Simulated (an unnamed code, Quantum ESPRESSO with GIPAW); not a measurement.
# The ²⁹Si spectrum of Ca₃Zr₂Si₅O₁₇ glass and what it is made of

Zirconosilicate glass of composition Ca₃Zr₂Si₅O₁₇, as a cell of 27 atoms that classical molecular dynamics quenched from the melt and PBE relaxed. GIPAW shieldings (PBE, Quantum ESPRESSO) of its 5 Si atoms became shifts by a line fitted to 11 measured values of crystals (zero: tetramethylsilane), with a scatter of 1.4 ppm. The spectrum is drawn for fast spinning at 14.1 T, each atom's line broadened by 4 ppm. The legend counts the atoms of each kind, Qⁿ having n bridging oxygens.

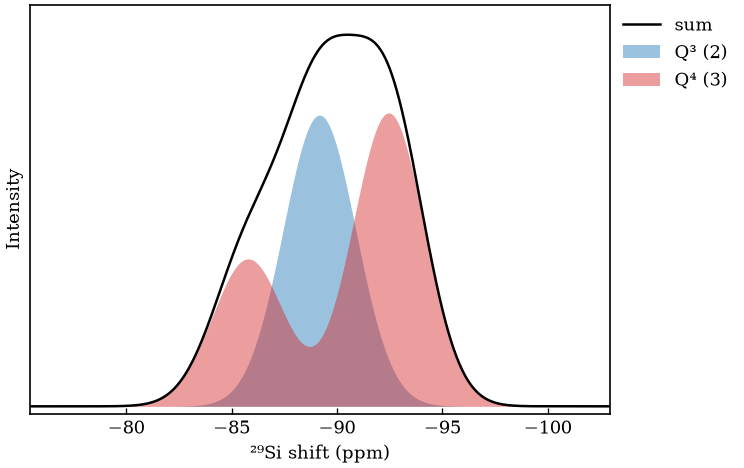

On average the isotropic shift is −89.2 ppm for Q³ and −90.2 ppm for Q⁴. Each atom has its own shift. A real glass has so many that they merge into a smooth band; with 5 atoms single humps mean little. The cell is small and was cooled many orders of magnitude faster than a real melt, so the shares of the kinds of atom aren't those of the real glass; how the kinds differ is what it shows.

Unless a measurement is named, the values are calculated.

Measured cost of this study's runs, whether or not they are used above (PBE, Ca3Zr2Si5O17, 27 atoms, k-mesh 2×2×2), on shared hosts:

| program | run | cutoff | hardware | wall time |
| --- | --- | --- | --- | --- |
| unnamed code | cell relaxation | 420 eV | 4 threads of Arm Neoverse V2 | 50 s |
| unnamed code | SCF and fields at the nuclei | 420 eV | 4 threads of Arm Neoverse V2 | 9.1 s |

Each time is that of one step. Some steps read the files of earlier runs, which need not all be listed here.

[This study's Quantum ESPRESSO runs used a patched development version (8.0dev).]
